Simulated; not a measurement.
**H6N2Si···H2: density, localisation and related maps**

Input

```
crystal:
  periodic: [false, false, false]
  atoms:
    - {symbol: Si, position_ang: [-0.481237, -0.954532, -0.148993]}
    - {symbol: H, position_ang: [0.325673, 2.947749, 0.695941]}
    - {symbol: H, position_ang: [-0.336364, -2.413566, -0.427527]}
    - {symbol: H, position_ang: [-1.938445, -0.650201, -0.046573]}
    - {symbol: N, position_ang: [0.469221, -0.713601, 1.251919]}
    - {symbol: H, position_ang: [0.282476, 2.387938, 0.199982]}
    - {symbol: N, position_ang: [0.065505, 0.129594, -1.359180]}
    - {symbol: H, position_ang: [0.638477, -1.470722, 1.892107]}
    - {symbol: H, position_ang: [0.524048, 0.184772, 1.702979]}
    - {symbol: H, position_ang: [-0.567198, 0.447446, -2.074637]}
    - {symbol: H, position_ang: [1.017946, 0.105021, -1.685920]}
basis:
  gaussian: {orbitals: def2-TZVPP}
hamiltonian: {xc: pbe0, dispersion: d4}
output: {orbitals: {seedname: orbitals}}
```

Launched as:

```sh
dft run in.yaml --threads 4 --pin off --events-out ev --progress --plain --max-ram 9574MiB
```

The product side of a reaction path; geometry: PBE0-D4/def2-TZVP.

Theory: RKS PBE0-D4/def2-TZVPP.

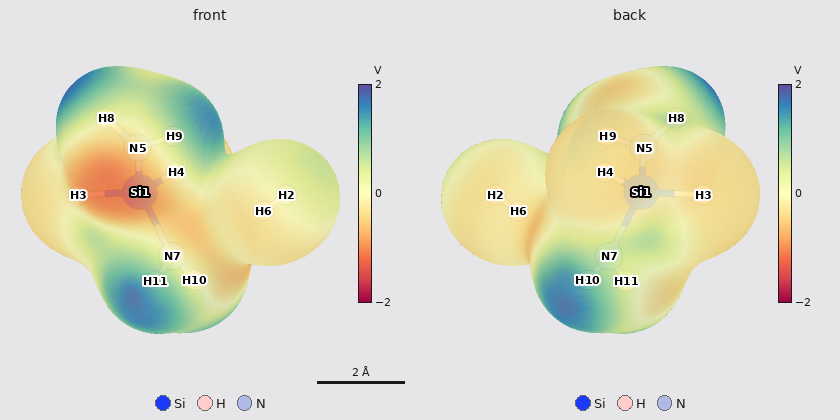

Figure 1. The electrostatic potential painted on the density surface at 0.002 e/bohr³, seen from the front and from behind; the colour scale runs from red (negative) to blue (positive).

Where is the surface potential most negative and most positive?

The most negative region (about −1.1 V) lies over N5, the most positive (about +1.7 V) over H8, H10 and H11. N5 is a likely acceptor of a hydrogen bond.

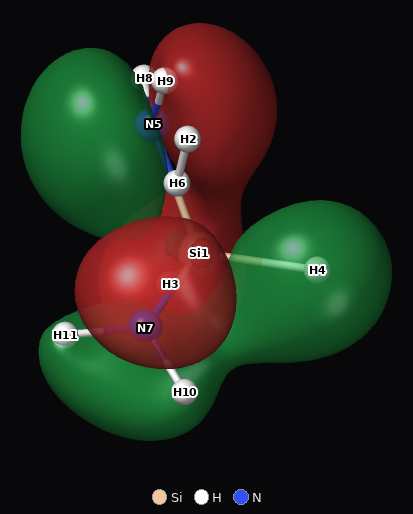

Figure 2. The HOMO at ±0.08 Å⁻³ᐟ² (green and red are the two phases), seen at an oblique angle.

Where does this orbital lie, and at what energy?

By Hirshfeld shares it lies mainly on N5 (about 35 %), N7 (about 25 %), Si1 (about 15 %), H4 (about 10 %) and H3 (about 5 %). Its energy is −7.25 eV.

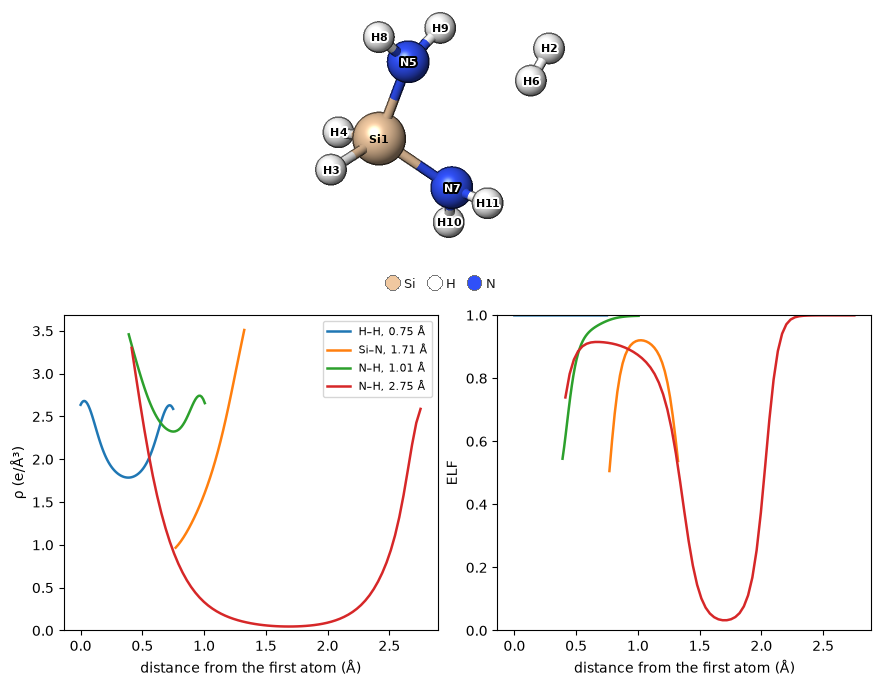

Figure 3. Electron density and electron localisation function along straight lines between neighbouring atoms. The curves leave out the atomic cores. The structure is drawn too.

Compare the contacts.

H–H (0.75 Å): ρ is about 1.8 e/Å³ halfway; the ELF peaks at about 1 between the atoms.
Si–N (1.71 Å): ρ is about 1.1 e/Å³ halfway; the ELF peaks at about 0.90 between the atoms; a shared but strongly polarised pair.
N–H (1.01 Å): ρ is about 2.9 e/Å³ halfway; the ELF climbs to about 1 towards the hydrogen, as it does in any bond to H: an ordinary covalent bond to hydrogen.
N7···H6 (2.75 Å): the density falls to about 0.05 e/Å³ on the way; the ELF dips to about 0.05 between them: a non-bonded, intermolecular contact.

Run time: the PBE0-D4/def2-TZVPP run behind this (11 atoms in its input) took 1.6 s on 4 threads of Arm Neoverse V1. The host was shared with other jobs. The program was a development build.
